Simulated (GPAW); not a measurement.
# Dielectric function and optical constants of LiH

Wanted: where LiH starts to absorb, how strongly, and its refractive index. The cell comes from an older database entry, whose edges can differ from later determinations, mostly by under a per cent.

Calculated with GPAW 26.7.0; DFT, LDA, plane-wave PAW (GPAW data sets), scalar-relativistic, RPA, optical limit.

The database entry behind the starting cell differs from later determinations by our own check (the deuteride, about 0.2 % short), so it need not match the best structure at ambient conditions.

### 1. The structure

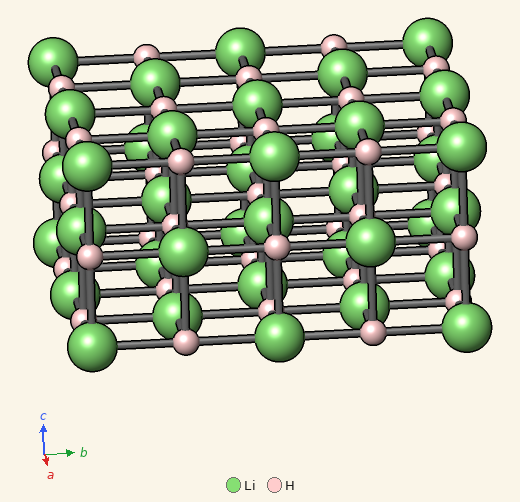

Start, viewed slightly off an axis; lithium green, hydrogen pink. 2×2×1 cells are drawn. This picture shows the conventional cell, with its axes. Some periodic images of atoms are drawn too.

Coordinates:

```
Li H
1.0
     0.00000    2.03675    2.03675
     2.03675    0.00000    2.03675
     2.03675    2.03675    0.00000
Li H
1 1
Direct
  0.00000 0.00000 0.00000
  0.50000 0.50000 0.50000
```

### 2. Ground state

The self-consistent density comes first; it also tells whether there is a gap, which decides the occupations and the need for a Drude term.

This step: DFT, LDA, plane-wave PAW (GPAW data sets), scalar-relativistic, ground state (GPAW 26.7.0).

gs.py

```python
from ase import Atoms
from ase.dft.bandgap import bandgap
from gpaw import GPAW, PW, FermiDirac

atoms = Atoms(['Li', 'H'],
              cell=[[0.000000000000, 2.036750000000, 2.036750000000],
                    [2.036750000000, 0.000000000000, 2.036750000000],
                    [2.036750000000, 2.036750000000, 0.000000000000]],
              scaled_positions=[[0.000000000000, 0.000000000000, 0.000000000000],
                                [0.500000000000, 0.500000000000, 0.500000000000]],
              pbc=[True, True, True])
atoms.calc = GPAW(mode=PW(450), xc='LDA', kpts={'size': (9, 9, 9), 'gamma': True},
                  occupations=FermiDirac(0.05), maxiter=150, txt='gs.txt')
print('energy (eV)', atoms.get_potential_energy())
print('Fermi level (eV)', atoms.calc.get_fermi_level())
print('valence electrons', atoms.calc.get_number_of_electrons())
print('gap (eV)', bandgap(atoms.calc, output=None)[0])
print('direct gap (eV)', bandgap(atoms.calc, direct=True, output=None)[0])
atoms.calc.write('gs.gpw')
```

Started as:

```
OMP_NUM_THREADS=1 python gs.py
```

Numbers of over 12 decimals in the logs are rounded to 6 here.

What it wrote:

```text
__  _  _
 | _ |_)|_||  |
 |__||  | ||/\| - 26.7.0

Versions:
  Python: 3.12.14
  ASE:    3.29.0
  Numpy:  2.5.5
  Scipy:  1.18.1
  Libxc:  7.0.0

Input parameters:
  mode=PW(ecut=450.000000),
  kpts=MonkhorstPack(size=(9, 9, 9), gamma=True),
  maxiter=150,
  occupations=Occupations(name='fermi-dirac', width=0.05, fixmagmom=False),
  xc=XC(name='LDA')

Diagonalizing LCAO Hamiltonian
Converting LCAO to pw mode

              H

       Li

Atoms  # Å, Bohr magnetons
|   | symbol |        x |        y |        z |    initial magnetic moments |
| 0 |     Li | 0.000000 | 0.000000 | 0.000000 | ( 0.0000,  0.0000,  0.0000) |
| 1 |      H | 2.036750 | 2.036750 | 2.036750 | ( 0.0000,  0.0000,  0.0000) |

Unit cell  # Å
| periodic |        x |        y |        z |  lengths |    angles |
|      yes | 0.000000 | 2.036750 | 2.036750 | 2.880399 | 60.000000 |
|      yes | 2.036750 | 0.000000 | 2.036750 | 2.880399 | 60.000000 |
|      yes | 2.036750 | 2.036750 | 0.000000 | 2.880399 | 60.000000 |

Number of symmetries: 48
Symmetry operations  # r_c * U_cc + t_c -> r_c
|    | kind |            matrix            |
|  0 |  σ   |  1, 0, 0,  1, 0,-1,  1,-1, 0 |
|  1 |  C2  |  1, 0, 0,  1,-1, 0,  1, 0,-1 |
|  2 |  E   |  1, 0, 0,  0, 1, 0,  0, 0, 1 |
|  3 |  σ   |  1, 0, 0,  0, 0, 1,  0, 1, 0 |
|  4 |  C4  |  1, 0,-1,  1, 0, 0,  1,-1, 0 |
|  5 |  S6  |  1, 0,-1,  1,-1, 0,  1, 0, 0 |
|  6 |  σ   |  1, 0,-1,  0, 1,-1,  0, 0,-1 |
|  7 |  C3  |  1, 0,-1,  0, 0,-1,  0, 1,-1 |
|  8 |  S6  |  1,-1, 0,  1, 0, 0,  1, 0,-1 |
|  9 |  C4  |  1,-1, 0,  1, 0,-1,  1, 0, 0 |
| 10 |  C3  |  1,-1, 0,  0,-1, 1,  0,-1, 0 |
| 11 |  σ   |  1,-1, 0,  0,-1, 0,  0,-1, 1 |
| 12 |  σ   |  0, 1, 0,  1, 0, 0,  0, 0, 1 |
| 13 |  C4  |  0, 1, 0,  0, 1,-1, -1, 1, 0 |
| 14 |  C3  |  0, 1, 0,  0, 0, 1,  1, 0, 0 |
| 15 |  S6  |  0, 1, 0, -1, 1, 0,  0, 1,-1 |
| 16 |  C2  |  0, 1,-1,  1, 0,-1,  0, 0,-1 |
| 17 |  σ   |  0, 1,-1,  0, 1, 0, -1, 1, 0 |
| 18 |  S4  |  0, 1,-1,  0, 0,-1,  1, 0,-1 |
| 19 |  C4  |  0, 1,-1, -1, 1, 0,  0, 1, 0 |
| 20 |  C3  |  0, 0, 1,  1, 0, 0,  0, 1, 0 |
| 21 |  σ   |  0, 0, 1,  0, 1, 0,  1, 0, 0 |
| 22 |  S6  |  0, 0, 1,  0,-1, 1, -1, 0, 1 |
| 23 |  C4  |  0, 0, 1, -1, 0, 1,  0,-1, 1 |
| 24 |  S4  |  0, 0,-1,  1, 0,-1,  0, 1,-1 |
| 25 |  C3  |  0, 0,-1,  0, 1,-1,  1, 0,-1 |
| 26 |  C2  |  0, 0,-1,  0,-1, 0, -1, 0, 0 |
| 27 |  S6  |  0, 0,-1, -1, 0, 0,  0,-1, 0 |
| 28 |  S4  |  0,-1, 1,  1,-1, 0,  0,-1, 0 |
| 29 |  C4  |  0,-1, 1,  0, 0, 1, -1, 0, 1 |
| 30 |  C2  |  0,-1, 1,  0,-1, 0,  1,-1, 0 |
| 31 |  σ   |  0,-1, 1, -1, 0, 1,  0, 0, 1 |
| 32 |  C3  |  0,-1, 0,  1,-1, 0,  0,-1, 1 |
| 33 |  S6  |  0,-1, 0,  0, 0,-1, -1, 0, 0 |
| 34 |  S4  |  0,-1, 0,  0,-1, 1,  1,-1, 0 |
| 35 |  C2  |  0,-1, 0, -1, 0, 0,  0, 0,-1 |
| 36 |  C2  | -1, 1, 0,  0, 1, 0,  0, 1,-1 |
| 37 |  S6  | -1, 1, 0,  0, 1,-1,  0, 1, 0 |
| 38 |  S4  | -1, 1, 0, -1, 0, 1, -1, 0, 0 |
| 39 |  C3  | -1, 1, 0, -1, 0, 0, -1, 0, 1 |
| 40 |  S6  | -1, 0, 1,  0, 0, 1,  0,-1, 1 |
| 41 |  C2  | -1, 0, 1,  0,-1, 1,  0, 0, 1 |
| 42 |  C3  | -1, 0, 1, -1, 1, 0, -1, 0, 0 |
| 43 |  S4  | -1, 0, 1, -1, 0, 0, -1, 1, 0 |
| 44 |  C2  | -1, 0, 0,  0, 0,-1,  0,-1, 0 |
| 45 |  i   | -1, 0, 0,  0,-1, 0,  0, 0,-1 |
| 46 |  σ   | -1, 0, 0, -1, 1, 0, -1, 0, 1 |
| 47 |  C2  | -1, 0, 0, -1, 0, 1, -1, 1, 0 |

BZ-sampling:
  Number of BZ points: 729
  Number of IBZ points: 35

  Monkhorst-Pack size: [9, 9, 9]
  Monkhorst-Pack shift: [0, 0, 0]

K-points  # in reciprocal-cell coordinates
|     |                                coordinates |     weight |
|   0 | (  0.00000000,   0.00000000,   0.00000000) | 0.00137174 |
|   1 | (  0.11111111,   0.11111111,   0.00000000) | 0.00823045 |
|   2 | (  0.11111111,   0.11111111,   0.11111111) | 0.01097394 |
|   3 | (  0.22222222,   0.11111111,   0.11111111) | 0.01646091 |
|   4 | (  0.22222222,   0.22222222,   0.00000000) | 0.00823045 |
|   5 | (  0.22222222,   0.22222222,   0.11111111) | 0.03292181 |
|   6 | (  0.22222222,   0.22222222,   0.22222222) | 0.01097394 |
|   7 | (  0.33333333,   0.22222222,   0.11111111) | 0.03292181 |
|   8 | (  0.33333333,   0.22222222,   0.22222222) | 0.03292181 |
|   9 | (  0.33333333,   0.33333333,  -0.33333333) | 0.01646091 |
| ... |                                            |            |
|  34 | (  0.44444444,   0.44444444,   0.44444444) | 0.01097394 |

Plane wave coefficients: 375
Cutoff: 450.000000 eV

Spin-components: 1 (collinear spins)
Bands:           5
Projectors:      6
Spin-degeneracy: 2
Datatype:        complex128

Parallelization:
  kpt:    1
  domain: 1
  band:   1

Density:
  Valence electrons: 2.0
  Components: 1
  Grid points: [15 15 15]
  Charge: 0.0  # |e|

Potential:
  Grid points: [15 15 15]

species:
  Li:
    name:    Lithium
    id:
    Z:       3.0
    valence: 1
    core:    2
    charge:  0.0  # [|e|]
    compensation charges:
      type: gauss
      rc: 0.33  # [Å]
      lmax: 2
    cutoffs:
      filter: 1.91  # [Å]
      core: 2.55  # [Å]
    projectors
    | kind |    occ | energy [eV] | rcut [Å] |
    |   2s |  1.000 |      -2.874 |    1.058 |
    |   2p |  0.000 |      -1.126 |    1.058 |
    |    s |        |      24.338 |    1.058 |

    Using partial waves for Li as LCAO basis

  H:
    name:    Hydrogen
    id:
    Z:       1.0
    valence: 1
    core:    0
    charge:  0.0  # [|e|]
    compensation charges:
      type: gauss
      rc: 0.15  # [Å]
      lmax: 2
    cutoffs:
      filter: 0.85  # [Å]
      core: 0.53  # [Å]
    projectors
    | kind |    occ | energy [eV] | rcut [Å] |
    |   1s |  1.000 |      -6.353 |    0.476 |
    |    s |        |      20.858 |    0.476 |
    |    p |        |       0.000 |    0.476 |

    Using partial waves for H as LCAO basis

Reference energy: -211.737754  # eV

eigensolver:
  PPCG
  Converge bands: occupied
  niter=2

density mixing:
  MSR1-Mixer
  Pratt-step length: 0.05
  Maximum mixing coefficient: 0.75
  Old densities: 10
  SVD Regularization: 0.005
  Good broyden scale: 1.0
  Trust region scale: 1.0
  Backstep threshold: 4.0
  History deletion threshold: 6.0
  Fourier metric: weight=20.0, sigma=0.015

occupation numbers:
  Fermi-Dirac:
    width: 0.0500  # eV

poisson solver:
  ecut: 3600.000000  # eV

xc functional:
  name: None

convergence criteria:
- Maximum [total energy] change in last 3 cyles: 0.0005 eV / valence electron
- Maximum integral of absolute [dens]ity change: 0.0001 electrons / valence electron
- Maximum integral of absolute [eigenst]ate change: 4e-08 eV^2 / valence electron
maximum number of iterations: 150

SCF iterations
|iter     |      energy | eigst |  dens |
|iter:   1||   -6.597670 | -0.24 |       |
|iter:   2||   -6.573832 | -3.49 | -0.56 |
|iter:   3||   -6.422354 | -2.20 | -0.59 |
|iter:   4||   -6.419038 | -3.47 | -1.31 |
|iter:   5||   -6.419146 | -4.83 | -2.04 |
|iter:   6||   -6.419152c| -6.06 | -2.74 |
|iter:   7||   -6.419152c| -7.82c| -4.67c|

Converged in 7 steps
SCF loop duration: 0.871 s (0.124 s/step)
Energy contributions relative to reference atoms: (reference = -211.737754)

Energy contributions:
  Kinetic:           5.453585
  Coulomb:          -5.740140
  Zero:             -0.016281
  External:          0.000000
  Xc:               -6.116315
  Entropy:          -0.000000
  Spinorbit:         0.000000
  ----------------------------
  Free energy:      -6.419152
  Extrapolated:     -6.419152

dipole moment: (-2.348741, -2.348741, -2.348741)  # |e|*Ang

Fermi level: 0.539
Eigenvalues  # (at kpt = [0.000, 0.000, 0.000])
| band index |      eig [eV] | occ [0-2] |
|          0 |        -5.795 |     2.000 |
|          1 |        15.125 |     0.000 |
|          2 |        16.620 |     0.000 |
|          3 |        16.620 |     0.000 |
|          4 |        16.620 |     0.000 |

Gap: 2.919 eV
Transition (v -> c):
  (s=0, k=29, n=0, [0.44, 0.44, -0.11]) -> (s=0, k=29, n=1, [0.44, 0.44, -0.11])
No difference between direct/indirect transitions

--- standard output ---
energy (eV) -6.419152
Fermi level (eV) 0.539288
valence electrons 2.0
gap (eV) 2.918592
direct gap (eV) 2.918592
```

Run time: 2 s. Hardware: 1 thread of Arm Neoverse V2, shared host; peak memory 0.11 GiB.

This step gave:

```
energy                 : -6.419 eV
Fermi energy           : 0.5393 eV
gap on the k-mesh      : 2.919 eV
direct gap on the mesh : 2.919 eV
electrons              : 2
```

There is a gap, 2.92 eV on this mesh (points off the mesh can give less), so no carriers' term is needed.

### 3. Bands for the response

The response needs many more empty bands than the density does.

This step: DFT, LDA, plane-wave PAW (GPAW data sets), scalar-relativistic, bands at fixed density (GPAW 26.7.0).

nscf.py

```python
from ase.dft.bandgap import bandgap
from gpaw import GPAW, FermiDirac

calc = GPAW('gs.gpw').fixed_density(kpts={'size': (16, 16, 16), 'gamma': True}, nbands=19, convergence={'bands': 13},
                                    occupations=FermiDirac(0.001), txt='nscf.txt')
print('gap (eV)', bandgap(calc, output=None)[0])
print('direct gap (eV)', bandgap(calc, direct=True, output=None)[0])
print('top band over the Fermi level (eV)', min(calc.get_eigenvalues(kpt=k)[12] for k in range(len(calc.get_ibz_k_points()))) - calc.get_fermi_level())
calc.write('full.gpw', mode='all')
```

Started as:

```
OMP_NUM_THREADS=1 python nscf.py
```

What it wrote:

```text
Diagonalizing LCAO Hamiltonian
Converting LCAO to pw mode
convergence criteria:
- Maximum integral of absolute [eigenst]ate change: 4e-08 eV^2 / valence electron
maximum number of iterations: 150

SCF iterations
|iter     |      energy | eigst |  dens |
|iter:   1||             | +3.71 |       |
|iter:   2||             | +1.77 |       |
|iter:   3||             | -1.09 |       |
|iter:   4||             | -3.10 |       |
|iter:   5||             | -5.42 |       |
|iter:   6||             | -6.85 |       |
|iter:   7||             | -7.75c|       |
SCF steps: 7
  __  _  _
 | _ |_)|_||  |
 |__||  | ||/\| - 26.7.0

Versions:
  Python: 3.12.14
  ASE:    3.29.0
  Numpy:  2.5.5
  Scipy:  1.18.1
  Libxc:  7.0.0

Input parameters:
  mode=PW(ecut=450.000000),
  convergence={'bands': 13},
  gpts=array([15, 15, 15]),
  kpts=MonkhorstPack(size=(16, 16, 16), gamma=True),
  maxiter=150,
  nbands=19,
  occupations=Occupations(name='fermi-dirac', width=0.001, fixmagmom=False),
  parallel={},
  xc=XC(name='LDA')

--- standard output ---
gap (eV) 2.626164
direct gap (eV) 2.626164
top band over the Fermi level (eV) 29.304787
```

Elapsed: 11 s, on 1 thread; peak memory 0.14 GiB.

Read-outs, printed or worked out from the files:

```
gap on the k-mesh      : 2.626 eV
direct gap on the mesh : 2.626 eV
```

### 4. Dielectric function, RPA

Local fields let the induced charge screen the field inside the cell, which as a rule lowers ε, most along directions where the density is uneven.

This step: DFT, LDA, plane-wave PAW (GPAW data sets), scalar-relativistic, RPA, optical limit (GPAW 26.7.0).

df.py

```python
from gpaw.response.df import DielectricFunction

df = DielectricFunction('full.gpw', frequencies={'type': 'nonlinear', 'domega0': 0.03, 'omega2': 8},
                        ecut=80,
                        eta=0.15,
                        nbands=13,
                        txt='df.txt')
for direction in ['x']:
    df.get_dielectric_function(xc='RPA', direction=direction, filename=f'df_{direction}.csv')
```

Started as:

```
OMP_NUM_THREADS=1 python df.py
```

What it wrote:

```text
Using integrator: PointIntegrator
NonLinearFrequencyDescriptor(from 0.000 to 52.232 eV, 471 points)
Nonperiodic BCs:  [False False False]
Using integrator: PointIntegrator
NonLinearFrequencyDescriptor(from 0.000 to 52.232 eV, 471 points)
Nonperiodic BCs:  [False False False]

Calculating chi0 body with:
    Ground state adapter containing:
    Number of spins: 1
    Number of kpoints: 4096
    Number of irreducible kpoints: 145
    Number of completely occupied states: 1
    Number of partially occupied states: 1

    Linear response parametrization:
    q_c: [0.0, 0.0, 0.0]
    Number of frequency points: 471
    Planewave cutoff: 80.0
    Number of bands: 13
    Number of planewaves: 27
    Broadening (eta): 0.15

Integrating chi0 body.

Symmetries of q_c:
    Direct symmetries (Uq -> q): 48
    Indirect symmetries (TUq -> q): 0
In total 48 allowed symmetries.

145 groups of equivalent kpoints. 96.4599609375% reduction.

Integral kind: spectral function

Calculating chi0 optical extensions with:
    Ground state adapter containing:
    Number of spins: 1
    Number of kpoints: 4096
    Number of irreducible kpoints: 145
    Number of completely occupied states: 1
    Number of partially occupied states: 1

    Linear response parametrization:
    Number of frequency points: 471
    Planewave cutoff: 80.0
    Number of bands: 13
    Number of planewaves: 27
    Broadening (eta): 0.15
Integrating chi0 head and wings.

Symmetries of q_c:
    Direct symmetries (Uq -> q): 48
    Indirect symmetries (TUq -> q): 0
In total 48 allowed symmetries.

145 groups of equivalent kpoints. 96.4599609375% reduction.

Integral kind: spectral function wings
```

It took 2.3 s on 1 thread; peak memory 0.15 GiB.

This step gave:

```
electronic dielectric constant ε∞, mean over x, y and z (by symmetry where fewer were run) : 4.306
main peak of Im epsilon, first axis                                                        : 7.075 eV
centre of weight of the strongest loss peak in the window                                  : 14.98 eV
```

Some rows of df_x.csv (energy; Re and Im without local fields; Re and Im with them):

```text
0.000000, 4.743689, -0.000000, 4.305655, -0.000000
0.651243, 4.820030, 0.036540, 4.371139, 0.031348
1.347938, 5.109522, 0.095600, 4.619626, 0.082119
2.095014, 5.914234, 0.284139, 5.312430, 0.245490
2.898142, 6.768912, 2.743095, 6.000793, 2.395958
3.763875, 4.192655, 3.328453, 3.695665, 2.864778
4.699832, 3.579237, 4.261657, 3.288646, 3.501667
5.714917, 3.034129, 4.469243, 2.838112, 3.548546
6.819608, 1.254242, 5.539709, 1.782100, 4.534142
8.026317, -1.053722, 2.564892, -0.703370, 2.498327
9.349861, -0.799893, 1.393495, -0.605848, 1.441636
10.808071, -0.306917, 0.921197, -0.149355, 0.928909
12.422601, -0.227798, 0.726510, -0.041664, 0.851910
14.220012, 0.003787, 0.390362, 0.065007, 0.520363
16.233242, 0.280452, 0.193677, 0.283808, 0.254128
18.503643, 0.452905, 0.111141, 0.445368, 0.140366
21.083856, 0.603477, 0.062378, 0.604447, 0.073208
24.041937, 0.715394, 0.061431, 0.731448, 0.059619
27.467452, 0.764238, 0.041012, 0.779443, 0.059609
```

(Part 1 of 2 ends here.)

[Machine, clock and banner lines and Python warnings are left out of the logs.]

[Logs are printed without paths, hosts, clocks, repeated set-up lines and the standing remarks that a program may print on its own settings, such as how far it seeks lower states.]

[Hosts, paths, dates, database ids (printed as entryN), source tags and the programs' standing remarks are cut or masked in the printed files.]
